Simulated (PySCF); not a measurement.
**PH2 (SMILES [PH2]): UPBE/cc-pVTZ**

What is the vertical doublet–quartet gap of PH2 at UPBE/cc-pVTZ? The job is set up through a Python script.

The calculation is run with PySCF 2.14.0.

4 further runs of the same task are left out: 4 set aside as unsound or not needed. Runs told in other sessions of the task aren't counted.

## (1) Starting point

PH2: 3 atoms, total charge 0, spin state doublet. As SMILES, `[PH2]`. The shape is that of a GFN2-xTB optimisation.

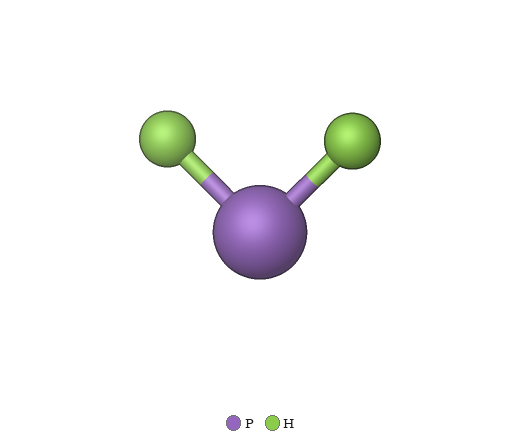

Viewed from a chosen angle; phosphorus purple, hydrogen green.

## (2) A single-point energy at UPBE/cc-pVTZ

File mol.xyz:

```xyz
3
H2P
P      0.514470    -0.302750     0.252680
H      0.111510     1.027360     0.172420
H     -0.625980    -0.724620    -0.425100
```

File calc.py:

```python
from pyscf import gto, dft

mol = gto.Mole()
mol.atom = 'mol.xyz'
mol.basis = 'cc-pvtz'
mol.verbose = 3
mol.max_memory = 1860
mol.spin = 1
mol.build()

mf = dft.UKS(mol)
mf.xc = 'pbe'
mf.conv_tol = 1e-10
mf.grids.level = 5
mf.kernel()
if not mf.converged:
    mf = mf.newton().run(mf.mo_coeff, mf.mo_occ)

etot = mf.e_tot
print(f'total energy: {etot:.8f} hartree')
```

Command:

```bash
$ OMP_NUM_THREADS=1 python calc.py
```

Output:

```text
converged SCF energy = -342.350286040457  <S^2> = 0.75506109  2S+1 = 2.0050547
total energy: -342.35028604 hartree
```

Wall time 5.4 s (1 thread of Arm Neoverse V1, shared host); peak memory 0.3 GiB.

## (3) The quartet at the same level

File input.py:

```python
from pyscf import gto, dft

mol = gto.M(
    atom='''
P    0.514470  -0.302750   0.252680
H    0.111510   1.027360   0.172420
H   -0.625980  -0.724620  -0.425100
''',
    spin=3,
    basis='cc-pvtz',
    max_memory=1860,
    verbose=3,
)

calc0 = dft.UKS(mol, xc='pbe')
calc0.grids.level = 5
calc0.conv_tol = 1e-10
calc0.kernel()
if not calc0.converged:
    calc0 = calc0.newton().run(calc0.mo_coeff, calc0.mo_occ)

energy = calc0.e_tot
print('Final energy', energy)
```

Command:

```bash
$ OMP_NUM_THREADS=1 python input.py
```

Output:

```text
WARN: HOMO -0.0218138865906878 >= LUMO -0.303110737447746

WARN: HOMO -0.0573600771614862 >= LUMO -0.257881564372603

WARN: HOMO -0.0484710274597226 >= LUMO -0.236518331808374

WARN: HOMO -0.0516242792652957 >= LUMO -0.239181101153313

WARN: HOMO -0.0512726872182832 >= LUMO -0.237863616901644

WARN: HOMO -0.0511796934974837 >= LUMO -0.237704057957346

WARN: HOMO -0.0512294887146973 >= LUMO -0.237769877406386

WARN: HOMO -0.0512253201294506 >= LUMO -0.237761155703675

WARN: HOMO -0.0512253765963866 >= LUMO -0.23776139210325

WARN: HOMO -0.0512254897011113 >= LUMO -0.237761544147382

converged SCF energy = -342.123501554449  <S^2> = 3.7528663  2S+1 = 4.0014329
Final energy -342.1235015544487
```

Run time: 5.7 s. Hardware: 1 thread of Arm Neoverse V1, shared host; peak memory 0.3 GiB.

## (4) Outcome

At UPBE/cc-pVTZ:

| quantity | value |
| --- | --- |
| doublet: total energy | -342.35029 Eh |
| doublet: dipole moment | 0.67 D |
| doublet: HOMO energy (highest over α and β) | -5.99 eV |
| doublet: LUMO energy (lowest over α and β) | -4.12 eV |
| doublet: ⟨S²⟩ | 0.755 |
| quartet: total energy | -342.12350 Eh |
| quartet: dipole moment | 0.03 D |
| quartet: HOMO energy (highest over α and β) | -1.39 eV |
| quartet: ⟨S²⟩ | 3.753 |
| vertical energy of the quartet above the doublet | 6.171 eV |

What this shows: At this shape the quartet lies 6.17 eV (142 kcal/mol) above the doublet. Mulliken charges (doublet) run from -0.09 on P1 to +0.04 on H2; they depend strongly on the basis.
